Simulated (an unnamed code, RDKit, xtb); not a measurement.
# C2H10OS2Si2: which of the isomers drawn lies lowest?

A sample of isomers of C2H10OS2Si2 is drawn. Aim: find which of them has the lowest free energy at 298.15 K, then its properties. The sample is small against all isomers, and the most stable one of this formula need not be in it.

The funnel: GFN2-xTB relaxations, single points with a density functional, relaxations at r2SCAN-D4/def2-SVP, harmonic vibrations (at GFN2-xTB), and a last energy at a higher level. All values are calculated.

### 1 Drawing up candidates

Isomers were taken from a list of plausible structures; this is a sample, not all of them. That gives 5 candidates.

```
label             SMILES     spin
 c028  COCS[SiH2]S[SiH3]  singlet
 c079  CSCS[SiH2]O[SiH3]  singlet
 c117  CS[SiH2]OCS[SiH3]  singlet
 c455  CO[SiH2]S[SiH2]SC  singlet
 c615  O[SiH2][SiH2]SCCS  singlet
```

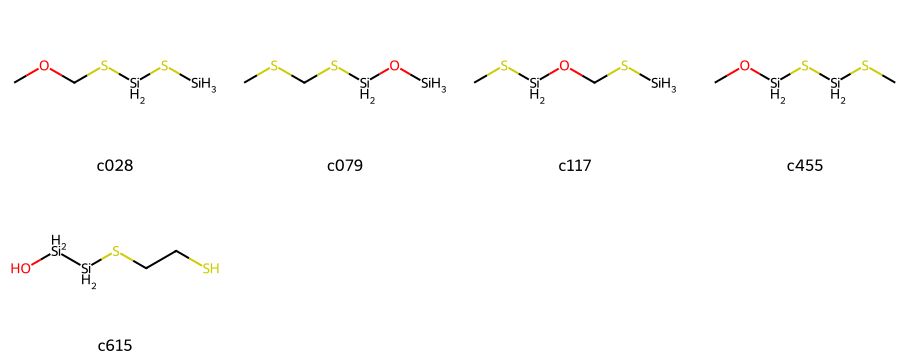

Structural formulas of the candidates.

Candidates are built by distance geometry, with a force field where one applies, in up to four conformers (letters a to d).

### 2 Search with GFN2-xTB

All 20 starts are relaxed the same way. One of them, c117d (taken from a list of plausible isomers, embedded by distance geometry and MMFF94), in full:

Input file start.xyz:

```xyz
17
c117d
C     -2.918606    -0.027517    -1.349455
C      1.811432     0.612261     0.670088
O      0.709237     1.488069     0.869657
S     -1.453297    -0.317435    -0.283740
S      3.150563     0.977316     1.807321
Si    -0.494405     1.558873    -0.237641
Si     4.573166    -0.600420     1.381297
H     -3.555790     0.789959    -0.943301
H     -3.539871    -0.913620    -1.445938
H     -2.588975     0.301963    -2.408387
H      0.028161     1.819758    -1.618413
H     -1.457897     2.656674     0.105064
H      2.203941     0.703941    -0.393418
H      1.449384    -0.444114     0.815055
H      4.896528    -0.528777    -0.085390
H      3.906487    -1.884880     1.652831
H      5.770560    -0.444304     2.210787
```

The run is started by

```bash
$ xtb start.xyz --gfn 2 --opt
```

What it wrote, shortened:

```text
* xtb version 6.7.1
[...]
          :  # basis functions                  62          :
[...]
          :  # electrons                        44          :
[...]
          :  Hamiltonian                  GFN2-xTB          :
[...]
          :  net charge                          0          :
          :  unpaired electrons                  0          :
[...]
   *** convergence criteria satisfied after 15 iterations ***
[...]
   *** GEOMETRY OPTIMIZATION CONVERGED AFTER 131 ITERATIONS ***
[...]
   *** convergence criteria satisfied after 3 iterations ***
[...]
         ::                     SUMMARY                     ::
         :::::::::::::::::::::::::::::::::::::::::::::::::::::
         :: total energy             -23.499944232853 Eh    ::
         :: gradient norm              0.000416087065 Eh/a0 ::
         :: HOMO-LUMO gap              4.246795540335 eV    ::
         ::.................................................::
         :: SCC energy               -23.689845376232 Eh    ::
         :: -> isotropic ES            0.059599283308 Eh    ::
         :: -> anisotropic ES         -0.001726292381 Eh    ::
         :: -> anisotropic XC          0.004299102259 Eh    ::
         :: -> dispersion             -0.016056509787 Eh    ::
         :: repulsion energy           0.189901143379 Eh    ::
         :: add. restraining           0.000000000000 Eh    ::
         :: total charge              -0.000000000000 e     ::
         :::::::::::::::::::::::::::::::::::::::::::::::::::::
[...]
        22        2.0000           -0.3750002             -10.2043 (HOMO)
        23                         -0.2189333              -5.9575 (LUMO)
[...]
     #   Z          covCN         q      C6AA      α(0)
     1   6          3.746    -0.050    21.533     6.619
     2   6          3.722     0.150    18.265     6.103
     3   8          1.630    -0.362    20.134     6.057
     4  16          1.845    -0.322   155.080    20.960
     5  16          1.851    -0.367   157.168    21.101
     6  14          3.540     0.551    98.015    19.084
     7  14          3.636     0.488    97.959    18.984
     8   1          0.925     0.044     2.399     2.422
     9   1          0.925     0.068     2.107     2.270
    10   1          0.925     0.043     2.414     2.430
    11   1          0.922    -0.060     4.333     3.255
    12   1          0.919    -0.062     4.402     3.281
    13   1          0.925     0.056     2.242     2.342
    14   1          0.924     0.026     2.651     2.546
[...]
     #   Z sym  total        # sym  WBO       # sym  WBO       # sym  WBO
 ---------------------------------------------------------------------------
     1   6      3.978 --     4      1.009    10      0.991     8      0.990
                             9      0.984
     2   6      3.942 --     3      1.020    14      0.972     5      0.972
                            13      0.966
     3   8      2.302 --     6      1.129     2      1.020
     4  16      2.146 --     1      1.009     6      0.986
     5  16      2.084 --     2      0.972     7      0.939
     6  14      3.905 --     3      1.129     4      0.986    12      0.875
                            11      0.875
     7  14      3.649 --     5      0.939    17      0.897    15      0.892
                            16      0.892
     8   1      0.998 --     1      0.990
     9   1      0.995 --     1      0.984
[...]
molecular dipole:
                 x           y           z       tot (Debye)
 q only:       -0.854      -0.583       0.379
   full:       -1.091      -0.395       0.107       2.961
molecular quadrupole (traceless):
[...]
          | TOTAL ENERGY              -23.499944232853 Eh   |
          | GRADIENT NORM               0.000416087065 Eh/α |
          | HOMO-LUMO GAP               4.246795540335 eV   |
           -------------------------------------------------
[...]
```

### 3 Distinct minima at GFN2-xTB

20 of the 20 relaxations converged; 1 ended on a minimum already found. 19 distinct structures remain:

```csv
label,start,SMILES after,spin,energy (kcal/mol)
c079b,drawn,CSCS[SiH2]O[SiH3],singlet,0.0
c079a,drawn,CSCS[SiH2]O[SiH3],singlet,0.1
c079c,drawn,CSCS[SiH2]O[SiH3],singlet,1.0
c079d,drawn,CSCS[SiH2]O[SiH3],singlet,2.9
c455d,drawn,CO[SiH2]S[SiH2]SC,singlet,4.8
c455c,drawn,CO[SiH2]S[SiH2]SC,singlet,5.1
c455a,drawn,CO[SiH2]S[SiH2]SC,singlet,5.8
c117d,drawn,CS[SiH2]OCS[SiH3],singlet,18.7
c117c,drawn,CS[SiH2]OCS[SiH3],singlet,19.5
c117b,drawn,CS[SiH2]OCS[SiH3],singlet,19.9
c117a,drawn,CS[SiH2]OCS[SiH3],singlet,20.8
c028c,drawn,COCS[SiH2]S[SiH3],singlet,35.7
c028d,drawn,COCS[SiH2]S[SiH3],singlet,36.3
c028a,drawn,COCS[SiH2]S[SiH3],singlet,37.3
c028b,drawn,COCS[SiH2]S[SiH3],singlet,38.0
c615d,drawn,O[SiH2][SiH2]SCCS,singlet,42.2
c615c,drawn,O[SiH2][SiH2]SCCS,singlet,43.3
c615b,drawn,O[SiH2][SiH2]SCCS,singlet,44.6
c615a,drawn,O[SiH2][SiH2]SCCS,singlet,44.7
```

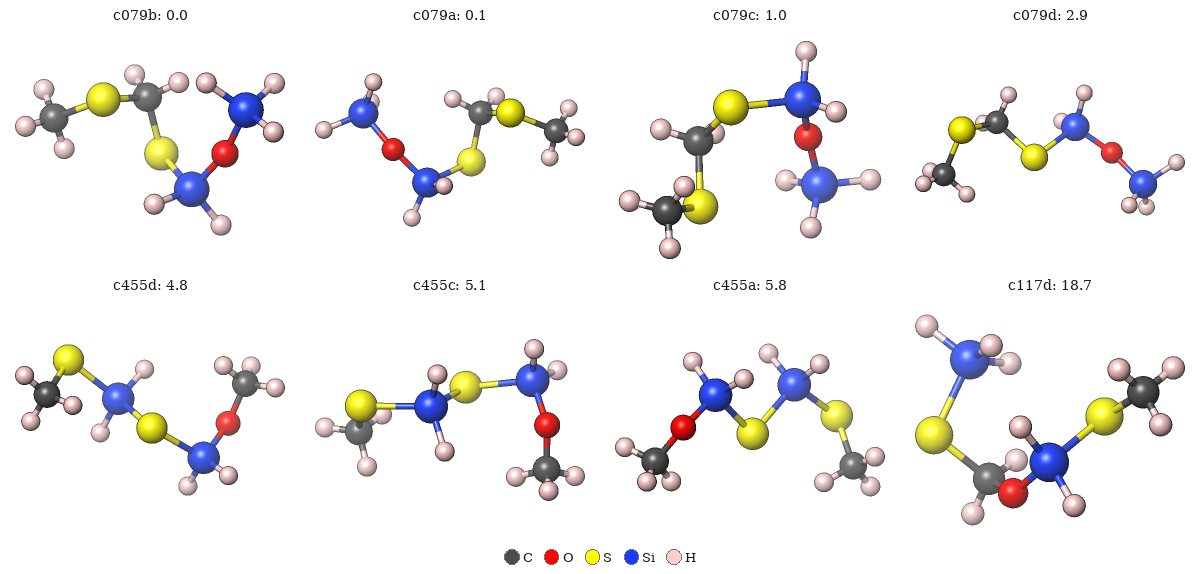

The 8 lowest minima that did not fall apart, with their GFN2-xTB energies in kcal/mol.

### 4 Second filter: single points

A choice of the minima (the low ones first, few conformers of a pattern, up to a cap) and the lowest that fell apart get a single point at r2SCAN-D4/def2-SVP on the tight-binding geometry, and one at HF/STO-3G for comparison. The lowest singlets are also tried as triplets at the same geometry (label ending in t). Within 30 kcal/mol but not screened, among others: c079c, c079d, c455a, c117b, c117a. The first, c079b:

Input file input.yaml:

```yaml
crystal:
  periodic: [false, false, false]
  atoms:
    - {symbol: C, position_ang: [0.113403, 0.638278, 3.516517]}
    - {symbol: C, position_ang: [-1.123206, 0.565036, 1.067909]}
    - {symbol: O, position_ang: [0.243839, -1.042979, -1.392751]}
    - {symbol: S, position_ang: [0.461570, 1.066299, 1.789342]}
    - {symbol: S, position_ang: [-1.470783, -1.220220, 1.154513]}
    - {symbol: Si, position_ang: [0.097444, -1.990870, -0.104009]}
    - {symbol: Si, position_ang: [0.487573, 0.211372, -2.403068]}
    - {symbol: H, position_ang: [-0.635111, 1.317939, 3.914671]}
    - {symbol: H, position_ang: [-0.242941, -0.388077, 3.552766]}
    - {symbol: H, position_ang: [1.042335, 0.737494, 4.067026]}
    - {symbol: H, position_ang: [-1.104985, 0.873541, 0.025321]}
    - {symbol: H, position_ang: [-1.928373, 1.064955, 1.601965]}
    - {symbol: H, position_ang: [1.349448, -1.961292, 0.633415]}
    - {symbol: H, position_ang: [-0.399230, -3.275674, -0.550396]}
    - {symbol: H, position_ang: [1.062334, 1.301854, -1.619616]}
    - {symbol: H, position_ang: [-0.836955, 0.544495, -2.925816]}
    - {symbol: H, position_ang: [1.393906, -0.308916, -3.419847]}
basis:
  gaussian: {orbitals: def2-SVP}
hamiltonian: {xc: r2scan, dispersion: d4}
scf: {lower_state_search: off}
```

The run is started by

```bash
$ dft run input.yaml --threads 4 --pin off --max-ram 7830MiB --events-out events.jsonl --progress --plain --runs-dir runs
```

What it wrote, shortened:

```text
Warning: RAYON_NUM_THREADS=4 ignored (pool sized by the plan → 4); use --threads N
Functional definition: r2SCAN
  name "r2SCAN"
[...]
1841 factors; their error is unknown
[...]
mean field -41692.23489626 eV, -1532.1613724256 hartree, gradient 8.1e-6 eV, S^2 0.000000; 0 other end points of the search recorded, 0 dependent functions left out
reference -41692.23490932 eV, -1532.1613729059 hartree; 45, 45 occupied and 119, 119 virtual orbitals, 1841 factors
Total energy: -41692.38180215 eV, -1532.1667711176 hartree
Checks for a lower state left out: stability, starts, cluster_reference, orbital_swaps, neighbouring_geometries, increment
```

It took 3.3 s on 4 threads of Arm Neoverse V1, shared host; peak memory 0.24 GiB.

Relative energies in kcal/mol, each column from its lowest structure that stays in one piece:

```
 label             SMILES     spin  GFN2-xTB  HF/STO-3G  r2SCAN-D4/def2-SVP
 c455d  CO[SiH2]S[SiH2]SC  singlet       4.8        0.0                 0.0
 c455c  CO[SiH2]S[SiH2]SC  singlet       5.1        0.1                 0.2
 c079b  CSCS[SiH2]O[SiH3]  singlet       0.0       17.1                 9.8
 c079a  CSCS[SiH2]O[SiH3]  singlet       0.1       16.4                 9.9
 c117c  CS[SiH2]OCS[SiH3]  singlet      19.5       16.3                24.0
 c117d  CS[SiH2]OCS[SiH3]  singlet      18.7       21.7                28.0
c455dt  CO[SiH2]S[SiH2]SC  triplet         –          –               121.1
c079bt  CSCS[SiH2]O[SiH3]  triplet         –          –               121.3
```

Measured from c455d, GFN2-xTB misplaces c079a by 15 kcal/mol against r2SCAN-D4/def2-SVP, so minima dropped on its energies alone could hide the lowest isomer.

### 5 Third filter: density-functional geometries

3 candidates are relaxed at r2SCAN-D4/def2-SVP (chosen among the lowest in one piece, one conformer a pattern). The first, c455d:

Input file input.yaml:

```yaml
crystal:
  periodic: [false, false, false]
  atoms:
    - {symbol: C, position_ang: [-2.149536, -0.636583, 2.740231]}
    - {symbol: C, position_ang: [1.219181, 0.593839, -2.779909]}
    - {symbol: O, position_ang: [-2.040510, -1.813533, 1.988508]}
    - {symbol: S, position_ang: [-1.387311, -0.638484, -0.814508]}
    - {symbol: S, position_ang: [1.837784, 0.635353, -1.067574]}
    - {symbol: Si, position_ang: [-2.382788, -2.084660, 0.436686]}
    - {symbol: Si, position_ang: [0.635789, -0.868358, -0.146858]}
    - {symbol: H, position_ang: [-3.193854, -0.446505, 2.995735]}
    - {symbol: H, position_ang: [-1.759385, 0.219209, 2.184561]}
    - {symbol: H, position_ang: [-1.572595, -0.770102, 3.655677]}
    - {symbol: H, position_ang: [-1.798135, -3.397700, 0.278468]}
    - {symbol: H, position_ang: [-3.770793, -1.885977, 0.056247]}
    - {symbol: H, position_ang: [1.086544, -2.193436, -0.554695]}
    - {symbol: H, position_ang: [0.783277, -0.620928, 1.273725]}
    - {symbol: H, position_ang: [1.522340, -0.334696, -3.252936]}
    - {symbol: H, position_ang: [1.665872, 1.438013, -3.293601]}
    - {symbol: H, position_ang: [0.137701, 0.685230, -2.770719]}
basis:
  gaussian:
    orbitals: def2-SVP
total_charge: 0
hamiltonian:
  xc: {name: r2SCAN}
  dispersion: d4
scf:
  lower_state_search: "off"
relax:
  f_tol: 0.006
```

The run is started by

```bash
$ dft run input.yaml --threads 4 --pin off --max-ram 7830MiB --events-out events.jsonl --progress --plain --runs-dir runs
```

What it wrote, shortened:

```text
Warning: RAYON_NUM_THREADS=4 ignored (pool sized by the plan → 4); use --threads N
[...]
[... 2 set-up lines as earlier in the session ...]
[...]
1841 factors; their error is unknown
[...]
mean field -41692.66961116 eV, -1532.1773479036 hartree, gradient 4.6e-6 eV, S^2 0.000000; 0 other end points of the search recorded, 0 dependent functions left out
[...]
reference -41692.66962428 eV, -1532.1773483858 hartree; 45, 45 occupied and 119, 119 virtual orbitals, 1841 factors
relax step   1: F+E_penalty+E_count = -41692.80592807 eV  Δ(F+E_penalty+E_count) = +0.000e0 eV  max|allowed force component| = 1.269e0 eV/Å  Δτ_max = 0.0000 Å  (19 SCF iters, accepted)
[...]
relax step   9: F+E_penalty+E_count = -41693.04612449 eV  Δ(F+E_penalty+E_count) = -9.064e-3 eV  max|allowed force component| = 1.882e-1 eV/Å  Δτ_max = 0.1949 Å  (18 SCF iters, accepted)
[...]
Atom 8 at    -1.896575    -0.102615     2.735633 Å, force    -0.001047    -0.002676     0.000506 eV/Å
Atom 9 at    -1.688357    -1.530909     3.797561 Å, force    -0.001922     0.001634    -0.004275 eV/Å
Atom 10 at    -1.668498    -2.783386    -0.557234 Å, force    -0.000423    -0.000081     0.000379 eV/Å
Atom 11 at    -3.729567    -1.570014     0.052581 Å, force     0.000227     0.000462    -0.000292 eV/Å
Atom 12 at     0.815278    -1.579124     0.017445 Å, force    -0.000422     0.001392     0.000103 eV/Å
Atom 13 at     0.975037     0.475107     1.349211 Å, force    -0.001447    -0.000781    -0.000761 eV/Å
Atom 14 at     1.537501    -0.973564    -2.943039 Å, force    -0.000001    -0.000133     0.000647 eV/Å
Atom 15 at     1.736127     0.604729    -3.765185 Å, force    -0.000408    -0.000491     0.000934 eV/Å
Atom 16 at     0.153210     0.176900    -3.042128 Å, force     0.000667    -0.000013     0.000383 eV/Å
Dipole moment:    -0.145281    -0.201085     0.015518 e Å
Checks for a lower state left out: stability, starts, cluster_reference, orbital_swaps, neighbouring_geometries, increment
```

Run time: 1.8 min. Hardware: 4 threads of Arm Neoverse V1, shared host; peak memory 0.25 GiB.

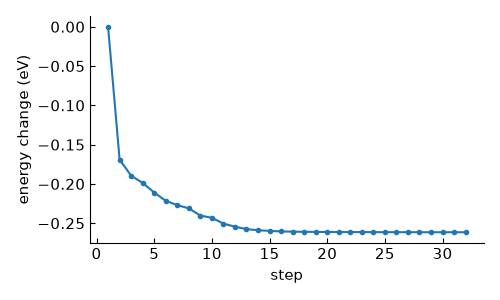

Energy along the run, all evaluated steps.

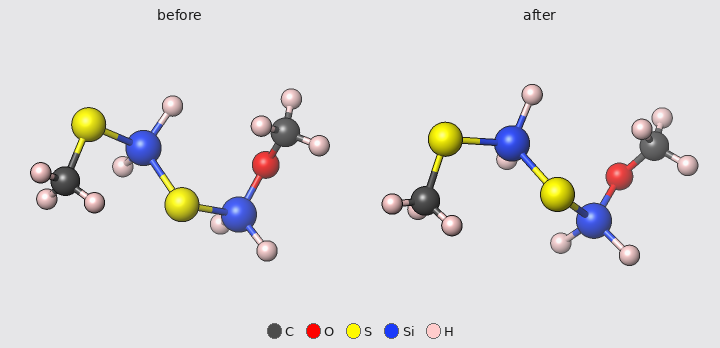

Before and after, at one scale.

After the run. Bond lengths: C1–O3 1.415 Å, C2–S5 1.833 Å, O3–Si6 1.661 Å, S4–Si6 2.155 Å, S4–Si7 2.167 Å, S5–Si7 2.131 Å, C1–H8 1.105 Å, C1–H9 1.105 Å, C1–H10 1.100 Å, Si6–H11 1.484 Å, Si6–H12 1.493 Å, Si7–H13 1.495 Å, Si7–H14 1.488 Å, C2–H15 1.100 Å, C2–H16 1.098 Å, C2–H17 1.100 Å. Some angles: C1–O3–Si6 123.9°, C2–S5–Si7 99.8°, O3–Si6–S4 110.8°, Si6–S4–Si7 97.7°, S4–Si7–S5 109.7°, O3–C1–H8 111.5°, O3–C1–H9 111.5°, O3–C1–H10 108.3°, S5–C2–H15 111.1°, S5–C2–H16 106.5°.

### 6 The relaxed candidates

```csv
label,spin,r2SCAN-D4/def2-SVP (kcal/mol),"r2SCAN-D4/def2-SVP, relaxed (kcal/mol)",time
c455d,singlet,0.0,0.0,1.8 min
c079b,singlet,9.8,7.7,1.9 min
c117c,singlet,24.0,24.3,79 s
```

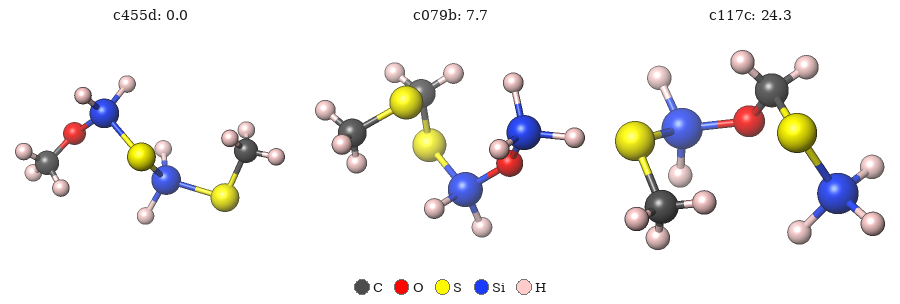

The relaxed structures, with energies at r2SCAN-D4/def2-SVP in kcal/mol.

### 7 Harmonic analysis of the finalists

The lowest few in one piece go on as finalists. In this search the thermal terms come from GFN2-xTB at its own nearest minimum. The first, c455d:

Input file start.xyz:

```xyz
17
c455d
C     -2.193990    -1.155179     2.895493
C      1.243384     0.086075    -2.931786
O     -1.819176    -1.972032     1.802664
S     -1.497772     0.246788    -0.412926
S      1.808798     0.912617    -1.397062
Si    -2.250572    -1.667363     0.228382
Si     0.594129    -0.101070     0.030937
H     -3.285374    -1.186278     3.068491
H     -1.896575    -0.102615     2.735633
H     -1.688357    -1.530909     3.797561
H     -1.668498    -2.783386    -0.557234
H     -3.729567    -1.570014     0.052581
H      0.815278    -1.579124     0.017445
H      0.975037     0.475107     1.349211
H      1.537501    -0.973564    -2.943039
H      1.736127     0.604729    -3.765185
H      0.153210     0.176900    -3.042128
```

The run is started by

```bash
$ xtb start.xyz --gfn 2 --ohess tight
```

What it wrote, shortened:

```text
* xtb version 6.7.1
[...]
          :  # basis functions                  62          :
[...]
          :  # electrons                        44          :
[...]
          :  Hamiltonian                  GFN2-xTB          :
[...]
          :  net charge                          0          :
          :  unpaired electrons                  0          :
[...]
   *** convergence criteria satisfied after 14 iterations ***
[...]
   *** GEOMETRY OPTIMIZATION CONVERGED AFTER 108 ITERATIONS ***
[...]
   *** convergence criteria satisfied after 3 iterations ***
[...]
         ::                     SUMMARY                     ::
         :::::::::::::::::::::::::::::::::::::::::::::::::::::
         :: total energy             -23.522087454450 Eh    ::
         :: gradient norm              0.000071924793 Eh/a0 ::
         :: HOMO-LUMO gap              4.025620780332 eV    ::
         ::.................................................::
         :: SCC energy               -23.720594294598 Eh    ::
         :: -> isotropic ES            0.061367198564 Eh    ::
         :: -> anisotropic ES          0.000177916410 Eh    ::
         :: -> anisotropic XC          0.003464729651 Eh    ::
         :: -> dispersion             -0.015085722124 Eh    ::
         :: repulsion energy           0.198506840147 Eh    ::
         :: add. restraining           0.000000000000 Eh    ::
         :: total charge              -0.000000000000 e     ::
         :::::::::::::::::::::::::::::::::::::::::::::::::::::
[...]
        22        2.0000           -0.3662453              -9.9660 (HOMO)
        23                         -0.2183063              -5.9404 (LUMO)
[...]
molecular dipole:
                 x           y           z       tot (Debye)
 q only:       -0.541      -0.660       0.461
   full:       -0.788      -0.971       0.659       3.592
molecular quadrupole (traceless):
[...]
          | TOTAL ENERGY              -23.522087454450 Eh   |
          | TOTAL ENTHALPY            -23.392418535417 Eh   |
          | TOTAL FREE ENERGY         -23.446133328633 Eh   |
          | GRADIENT NORM               0.000071938715 Eh/α |
[...]
```

### 8 Zero-point energy and free-energy terms

As xtb prints them, at 298.15 K, with its own treatment of low modes:

```
label             SMILES     spin  lowest mode (cm⁻¹)  zero-point (kcal/mol)  G − E (kcal/mol)
c455d  CO[SiH2]S[SiH2]SC  singlet                  20                   72.8              47.7
c079b  CSCS[SiH2]O[SiH3]  singlet                   9                   70.2              45.0
c117c  CS[SiH2]OCS[SiH3]  singlet                  26                   71.0              46.5
```

### 9 Last filter: a higher level

Each finalist gets a single point at CCSD(T)/def2-SVP + MP2/def2-TZVPP - MP2/def2-SVP.

c455d, CCSD(T)/def2-SVP:

Input file input.yaml:

```yaml
basis:
  gaussian:
    orbitals: def2-SVP
crystal:
  periodic: [false, false, false]
  atoms:
    - {symbol: C, position_ang: [-2.193990, -1.155179, 2.895493]}
    - {symbol: C, position_ang: [1.243384, 0.086075, -2.931786]}
    - {symbol: O, position_ang: [-1.819176, -1.972032, 1.802664]}
    - {symbol: S, position_ang: [-1.497772, 0.246788, -0.412926]}
    - {symbol: S, position_ang: [1.808798, 0.912617, -1.397062]}
    - {symbol: Si, position_ang: [-2.250572, -1.667363, 0.228382]}
    - {symbol: Si, position_ang: [0.594129, -0.101070, 0.030937]}
    - {symbol: H, position_ang: [-3.285374, -1.186278, 3.068491]}
    - {symbol: H, position_ang: [-1.896575, -0.102615, 2.735633]}
    - {symbol: H, position_ang: [-1.688357, -1.530909, 3.797561]}
    - {symbol: H, position_ang: [-1.668498, -2.783386, -0.557234]}
    - {symbol: H, position_ang: [-3.729567, -1.570014, 0.052581]}
    - {symbol: H, position_ang: [0.815278, -1.579124, 0.017445]}
    - {symbol: H, position_ang: [0.975037, 0.475107, 1.349211]}
    - {symbol: H, position_ang: [1.537501, -0.973564, -2.943039]}
    - {symbol: H, position_ang: [1.736127, 0.604729, -3.765185]}
    - {symbol: H, position_ang: [0.153210, 0.176900, -3.042128]}
correlation:
  method: ccsd_t
  frozen_orbitals: {S: 5, C: 1, H: 0, O: 1, Si: 5}
total_charge: 0
```

The run is started by

```bash
$ dft run input.yaml --threads 4 --pin off --max-ram 7830MiB --events-out events.jsonl --progress --plain --runs-dir runs
```

What it wrote, shortened:

```text
Warning: RAYON_NUM_THREADS=4 ignored (pool sized by the plan → 4); use --threads N
Functional definition: HF
  name "HF"
[...]
1593 factors; integrals over basis functions are off by at most 1.2e-3 eV
[...]
mean field -41603.72167165 eV, -1528.9085714176 hartree, gradient 1.3e-6 eV, S^2 0.000000; 0 other end points of the search recorded, 0 dependent functions left out
23 core orbitals not correlated: weight in the atoms' cores, before any rotation towards them, 1.000 or more for the frozen orbitals, at most 0.000 for the correlated occupied ones
reference -41603.72167165 eV, -1528.9085714176 hartree; 22, 22 occupied and 119, 119 virtual orbitals, 1593 factors
second order -25.18992474 eV of doubles, -0.00000000 eV of singles
cycle   1  -26.75578054 eV  change    -1.6e0 eV  update   1.2e-1
[...]
cycle   9  -27.65799435 eV  change   -1.3e-5 eV  update   2.1e-5
perturbative correction -0.80128854 eV, -0.0294468106 hartree
Total energy: -41632.18095453 eV, -1529.9544307732 hartree
```

Run time: 53 s. Hardware: 4 threads of Arm Neoverse V1, shared host; peak memory 1.5 GiB.

(Continued in part 2 of 2.)
